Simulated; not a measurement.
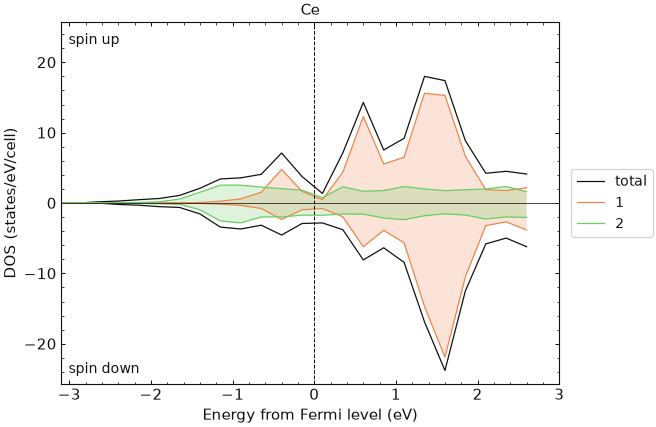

Density of states. Energies are counted from the Fermi level. The partial curves are projected on Löwdin-orthogonalised atomic shells. Spin-down states are drawn negative.

Structure: Ce (defect cell), 3 atoms in the cell.

Level of theory: DFT with r2SCAN, PAW plane waves, spin-polarised, 3×3×5 k mesh, 500 eV cutoff.

**Assign each number in the legend. The candidates: Ce 4f, Ce 5d.**

1 is Ce 4f; 2 is Ce 5d.

**Metal or insulator, and how many states lie at the Fermi level?**

It is a metal. The density of states at the Fermi level isn't well fixed here: it changes fast, and within 0.3 eV it runs from 4.2 to 9.7 per eV and cell.

This magnetic state lies 6 meV an atom above the lowest one found.

Time and hardware: the run behind this (3 atoms in its input) took 2.5 min of wall time on one thread (processor not recorded). The program was a development build.
